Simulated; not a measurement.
## Electronic structure of C6H13CuN2 (Cu(amdMe)(C2H4)) in real space

Input file:

```
crystal:
  periodic: [false, false, false]
  atoms:
    - {symbol: Cu, position_ang: [-0.666074, -1.155022, -0.052617]}
    - {symbol: N, position_ang: [1.126672, -0.273946, 0.130432]}
    - {symbol: C, position_ang: [2.534083, -0.485251, 0.322480]}
    - {symbol: C, position_ang: [0.549611, 0.929011, 0.025132]}
    - {symbol: C, position_ang: [1.281698, 2.246609, 0.086970]}
    - {symbol: N, position_ang: [-0.775047, 0.842885, -0.154463]}
    - {symbol: C, position_ang: [-1.629689, 1.988765, -0.279874]}
    - {symbol: H, position_ang: [3.168166, -0.061408, -0.495042]}
    - {symbol: H, position_ang: [2.741583, -1.573665, 0.348539]}
    - {symbol: H, position_ang: [2.925683, -0.065852, 1.282772]}
    - {symbol: H, position_ang: [1.195387, 2.782303, -0.881787]}
    - {symbol: H, position_ang: [2.354686, 2.120711, 0.319430]}
    - {symbol: H, position_ang: [0.829004, 2.906014, 0.855774]}
    - {symbol: H, position_ang: [-2.664386, 1.659476, -0.502080]}
    - {symbol: H, position_ang: [-1.329676, 2.682398, -1.104285]}
    - {symbol: H, position_ang: [-1.685818, 2.610714, 0.649570]}
    - {symbol: C, position_ang: [-2.206913, -2.413030, -0.179090]}
    - {symbol: C, position_ang: [-1.003113, -3.118531, -0.000242]}
    - {symbol: H, position_ang: [-2.885599, -2.224048, 0.670564]}
    - {symbol: H, position_ang: [-2.662149, -2.312177, -1.179529]}
    - {symbol: H, position_ang: [-0.487419, -3.586912, -0.856395]}
    - {symbol: H, position_ang: [-0.710701, -3.499044, 0.993732]}
basis:
  gaussian: {orbitals: def2-TZVP, initial_orbitals: start.molden}
hamiltonian: {xc: pbe0, dispersion: d4}
scf: {omitted_lower_state_checks: [starts]}
output: {orbitals: {seedname: orbitals}}
```

Command:

```sh
dft run in.yaml --threads 2 --pin off --events-out ev --progress --plain --max-ram 22528MiB --backend cuda --devices 0, --max-vram 18GiB
```

Geometry: PBE-D4/def2-SVP.

Method: RKS PBE0-D4/def2-TZVP.

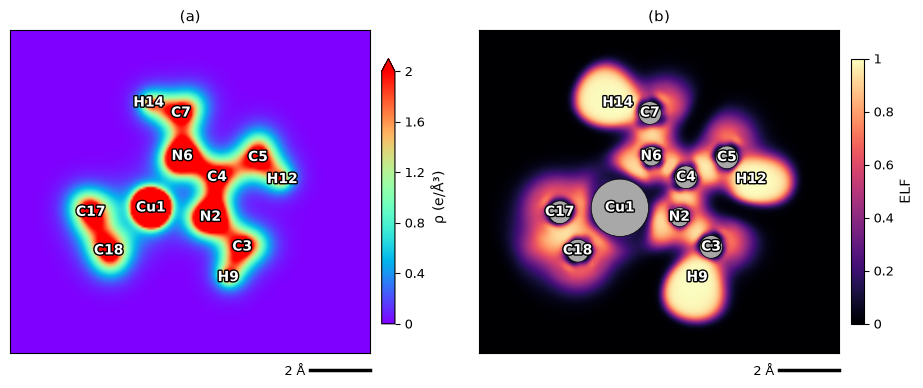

Figure 1. (a) total electron density; (b) ELF on the plane of atoms N2, Cu1 and C4. Grey discs cover the atomic cores in the ELF map.

Read the bonding off the picture.

Answer. The section cuts through Cu, N, C and H sites.
C–N (1.34 Å): ρ is about 2.5 e/Å³ halfway; the ELF peaks at about 0.90 between the atoms: localised, covalent bonding.
C–C (1.41 Å): the density is about 2 e/Å³ at the midpoint; the ELF peaks at about 0.95 between the atoms (a covalent bond).
C–Cu (1.99 Å): ρ at the midpoint is about 0.65 e/Å³; the ELF peaks at about 0.75 in the valence shell of C, 0.7 Å from its nucleus, and is about 0.30 at the midpoint.
Cu–N (2.00 Å): ρ at the midpoint is about 0.59 e/Å³; the ELF peaks at about 0.90 in the valence shell of N, 0.6 Å from its nucleus, and is about 0.20 at the midpoint.
C–H (1.11 Å): the density is about 2 e/Å³ at the midpoint; the ELF climbs to about 1 towards the hydrogen, as it does in any bond to H (a covalent bond by its length).

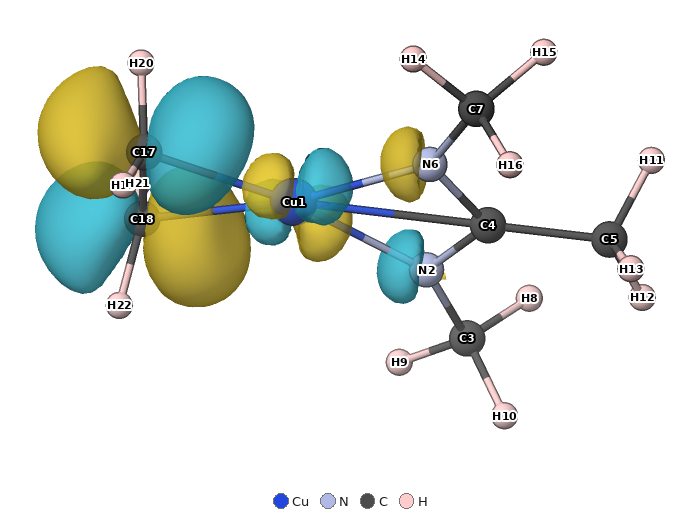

Figure 2. The LUMO at ±0.15 Å⁻³ᐟ² (yellow and cyan are the two phases), seen at an oblique angle.

What is the character of this orbital?

Answer. It lies mainly on Cu1 (about 25 %), C18 (about 25 %) and C17 (about 25 %). Its energy is −0.54 eV.

Run time: the PBE0-D4/def2-TZVP single point behind this (22 atoms in its input) took 2.2 s on one NVIDIA H100 GPU, with 2 threads of AMD EPYC 7R13. The host and GPU were shared with other jobs. The program was a development build.
